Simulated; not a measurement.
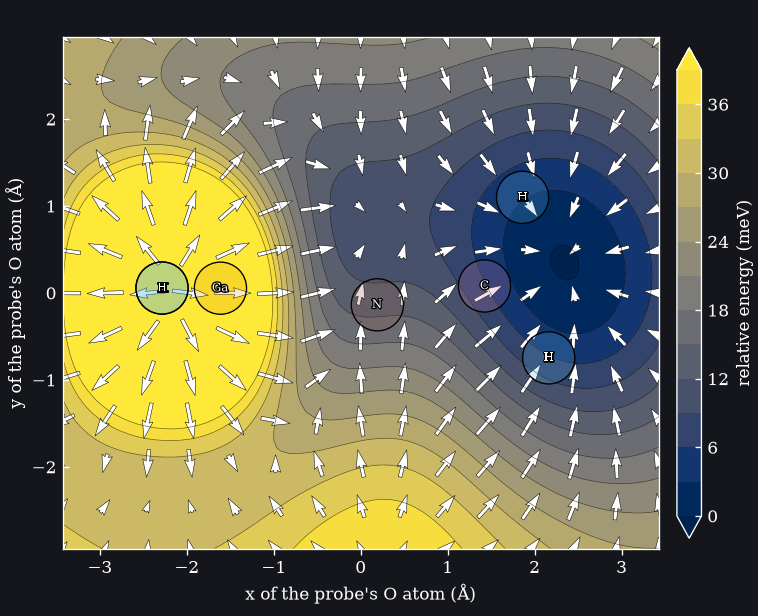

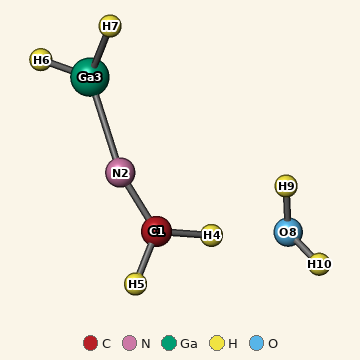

Energy landscape of CH₄GaN (SMILES C=[N][GaH2]) with the probe H2O. The probe is moved over a plane parallel to the molecule's main plane, 3.70 Å above it. First axis: x of the probe's O atom. Second axis: y of the probe's O atom. Nothing is relaxed (molecule and probe rigid, the probe upright with O nearest the plane). Grid: 15 × 13 points. Points are written as (first, second). Energies are in meV, from the lowest grid point. Level of theory: RKS B3LYP-D4/def2-SVPD.

The picture shows filled contours, arrows along the force (downhill), their lengths compressed, labelled circles for the molecule's atoms, projected on the plane, one colour for all values above the top of the scale. Between grid points the surface is interpolated. The second picture is the structure at the lowest point.

Question: Describe this landscape.

Answer: The lowest grid point is at (2.45 Å, 0.49 Å). The highest grid point, (−1.96 Å, 0.00 Å), lies 92.2 meV above the lowest. Fitted over the points near the minimum, the curvatures are about 0.0093 and 0.016 eV/Å² along the soft and the stiff direction.

Grid values (meV):

| y of the probe's O atom ↓, x of the probe's O atom → | −3.43 | −2.94 | −2.45 | −1.96 | −1.47 | −0.98 | −0.49 | 0.00 | 0.49 | 0.98 | 1.47 | 1.96 | 2.45 | 2.94 | 3.43 |
| --- | --- | --- | --- | --- | --- | --- | --- | --- | --- | --- | --- | --- | --- | --- | --- |
| 2.94 | 30.0 | 27.9 | 25.7 | 23.7 | 22.3 | 21.4 | 21.3 | 21.6 | 21.4 | 20.7 | 19.7 | 19.0 | 19.2 | 20.2 | 22.0 |
| 2.45 | 28.7 | 26.8 | 24.7 | 22.5 | 20.4 | 18.8 | 18.3 | 18.3 | 18.2 | 17.0 | 15.6 | 14.7 | 14.9 | 16.3 | 18.7 |
| 1.96 | 28.4 | 28.4 | 28.1 | 26.1 | 22.0 | 17.8 | 15.5 | 15.0 | 14.6 | 13.3 | 11.3 | 10.0 | 10.1 | 12.1 | 15.3 |
| 1.47 | 30.0 | 35.3 | 39.9 | 38.6 | 30.3 | 20.1 | 13.7 | 11.9 | 11.5 | 10.0 | 7.5 | 5.6 | 5.6 | 7.9 | 11.9 |
| 0.98 | 33.5 | 47.7 | 60.3 | 60.5 | 45.6 | 26.0 | 13.6 | 10.2 | 9.8 | 8.2 | 5.0 | 2.2 | 1.9 | 4.5 | 9.0 |
| 0.49 | 37.1 | 60.5 | 81.6 | 83.3 | 61.8 | 33.1 | 15.3 | 10.5 | 10.3 | 8.5 | 4.5 | 0.8 | 0.0 | 2.5 | 7.2 |
| 0.00 | 38.6 | 65.6 | 89.8 | 92.2 | 68.6 | 37.1 | 17.8 | 12.9 | 12.9 | 10.9 | 6.2 | 1.8 | 0.4 | 2.5 | 7.0 |
| −0.49 | 37.4 | 59.2 | 79.0 | 81.0 | 61.7 | 36.0 | 20.6 | 17.0 | 17.2 | 14.9 | 9.9 | 5.1 | 3.2 | 4.6 | 8.5 |
| −0.98 | 34.4 | 46.8 | 58.2 | 59.2 | 47.5 | 32.3 | 23.6 | 22.2 | 22.4 | 19.9 | 15.0 | 10.1 | 7.8 | 8.5 | 11.5 |
| −1.47 | 31.8 | 36.4 | 40.7 | 40.9 | 36.0 | 30.0 | 27.2 | 27.5 | 27.7 | 25.3 | 20.6 | 16.1 | 13.5 | 13.4 | 15.4 |
| −1.96 | 31.3 | 31.6 | 32.1 | 32.0 | 31.1 | 30.5 | 31.2 | 32.6 | 32.6 | 30.3 | 26.1 | 22.0 | 19.3 | 18.6 | 19.6 |
| −2.45 | 32.3 | 31.3 | 30.7 | 30.7 | 31.4 | 32.8 | 34.7 | 36.2 | 36.3 | 34.2 | 30.8 | 27.2 | 24.6 | 23.4 | 23.6 |
| −2.94 | 33.8 | 33.0 | 32.4 | 32.6 | 33.5 | 35.2 | 37.1 | 38.5 | 38.6 | 36.9 | 34.2 | 31.2 | 28.8 | 27.4 | 27.0 |

Time for the 195 points that were run: 52 min on 1 thread of Arm Neoverse N1, on a shared host.
